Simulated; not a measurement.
# ClH4O2SbSi: what the fields show

```yaml
atoms:
  - { symbol: O, position_ang: [1.5596, 1.0354, 1.3520] }
  - { symbol: Sb, position_ang: [1.5792, 0.6467, -0.6273] }
  - { symbol: Cl, position_ang: [1.9207, -1.8020, -0.4767] }
  - { symbol: O, position_ang: [-0.7853, -0.8672, 1.1497] }
  - { symbol: Si, position_ang: [-0.9331, -0.0787, -0.3536] }
  - { symbol: H, position_ang: [0.7936, 0.5417, 1.7295] }
  - { symbol: H, position_ang: [-0.1295, -1.5944, 1.0720] }
  - { symbol: H, position_ang: [-1.4308, -0.9709, -1.4603] }
  - { symbol: H, position_ang: [-1.8858, 1.0587, -0.1206] }
```

Core potentials replace the inner electrons of Sb.

These are results of RKS revPBE-D4/def2-SVP, not measurements.

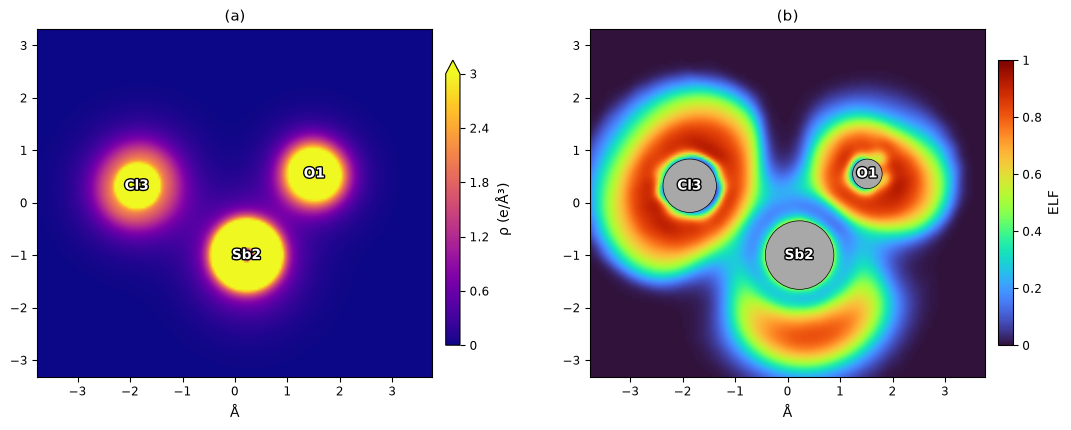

Figure 1. (a) electron density; (b) ELF on the plane of atoms O1, Sb2 and Cl3. Grey discs cover the atomic cores in the ELF map.

Describe what can be read from this map.

Answer.
- The section cuts through O, Sb and Cl sites.
- Sb–O (2.02 Å): ρ is about 0.71 e/Å³ halfway; the ELF peaks at about 0.85 in the valence shell of O, 0.6 Å from its nucleus, and drops to about 0.15 between the two atoms.
- Sb–Cl (2.48 Å): the density is about 0.45 e/Å³ at the midpoint; the ELF peaks at about 0.85 in the valence shell of Cl, 0.8 Å from its nucleus, and drops to about 0.20 between the two atoms.
- The ELF also peaks beside Sb2, Cl3 and O1, away from the bonds: lone-pair regions.

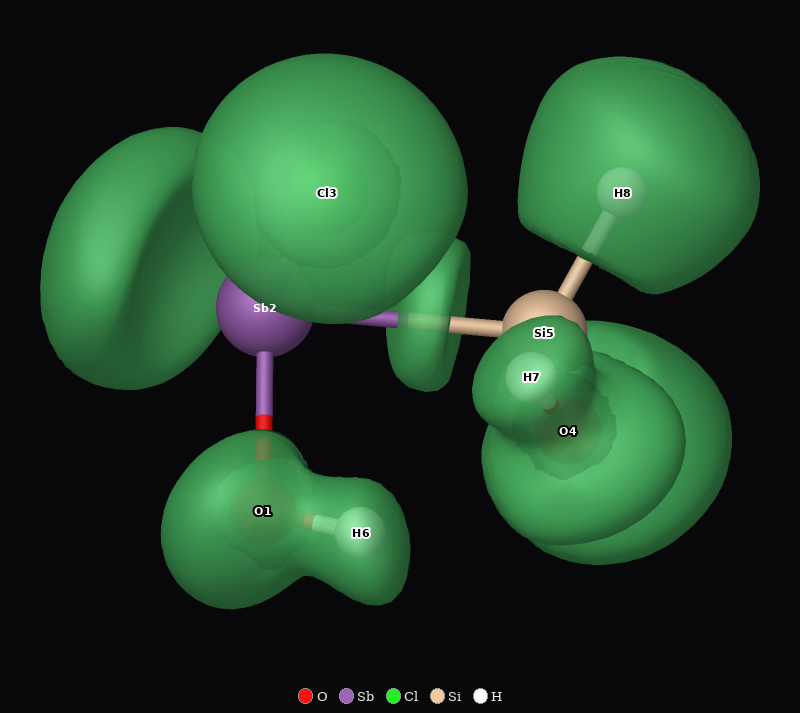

Figure 2. Isosurface of the electron localisation function at 0.75 (green), seen at a tilt. Only the valence region is drawn (cores and ρ < 0.01 e/Å³ removed).

What do the ELF domains correspond to?

Answer. The ELF exceeds this value in two regions around hydrogen nuclei, one region on Si in which the atom's valence shell and bonds are merged, one lobe on Sb, pointing away from the bonds (lone pairs), one region wrapped around Cl (its valence shell) and two joined regions spread over several atoms (H, O), in which their bonds and any lone pairs are merged. Profiles from the grid: Si–O (1.70 Å): the ELF peaks at about 0.90 between the atoms (a shared but strongly polarised pair).

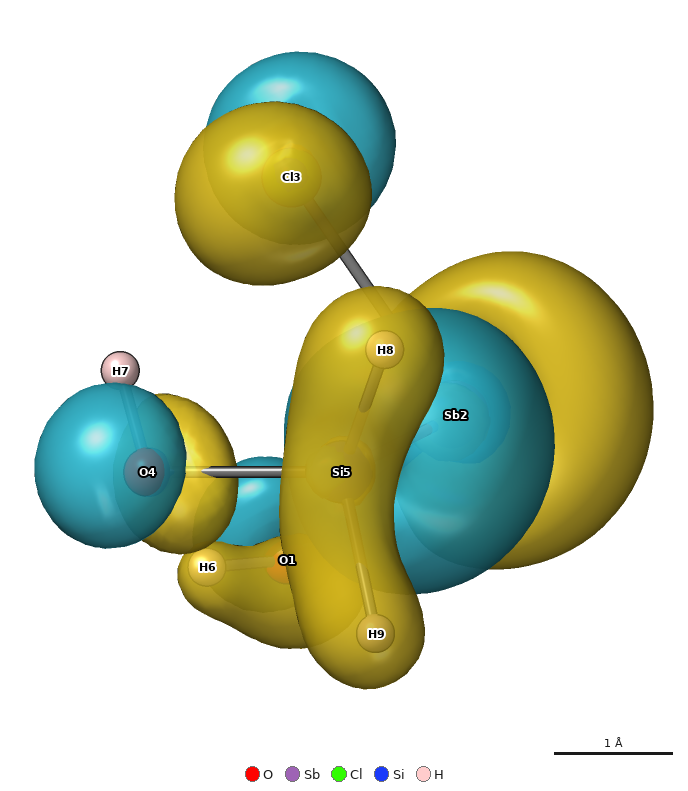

Figure 3. The HOMO at ±0.1 Å⁻³ᐟ² (yellow and cyan are the two phases), seen at an oblique angle.

Where does this orbital lie, and at what energy?

Answer. It lies mainly on Sb2 (about 40 %), Si5 (about 20 %), Cl3 (about 15 %), O4 (about 10 %) and O1 (about 10 %). Its energy is −6.04 eV.

Time and hardware: the revPBE-D4/def2-SVP relaxation behind this (9 atoms in its input) needed 95 s of wall time on 2 threads of Arm Neoverse V1, with a peak memory of 0.16 GiB. Launch command: `dft run input.yaml --threads 2 --pin off --max-ram 3072MiB --backend cpu --events-out ev --progress --plain --runs-dir out`. The host was shared with other jobs. The program was a development build.
